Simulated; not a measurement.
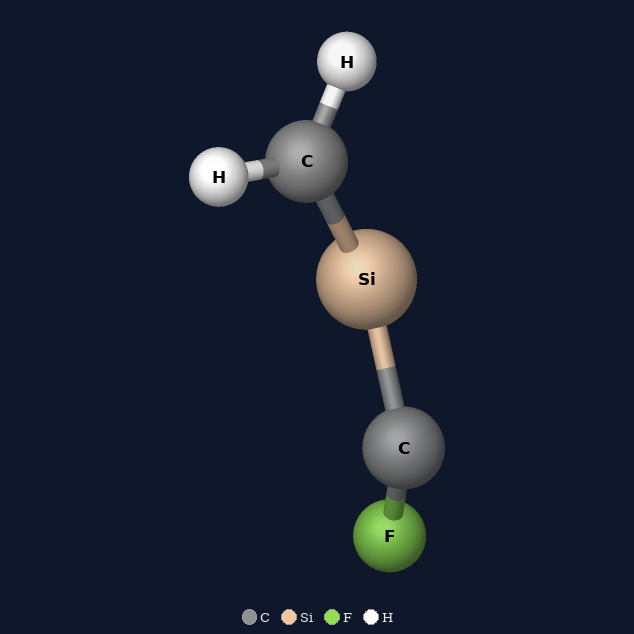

The species has charge −1 and is a spin singlet. The geometry was computed by an optimisation with PBE0-D4/def2-TZVPD. No frequency run is at hand to confirm it as a minimum. Level of theory: RHF-CCSD(T), frozen core/def2-TZVPPD.

Computed properties:

The species is C2H2FSi(-).
- T1 diagnostic: 0.037

Run time: the CCSD(T)/def2-TZVPPD run behind this (6 atoms in its input) needed 69 s on 2 threads of Arm Neoverse V2. The host was shared with other jobs. The program was a development build.
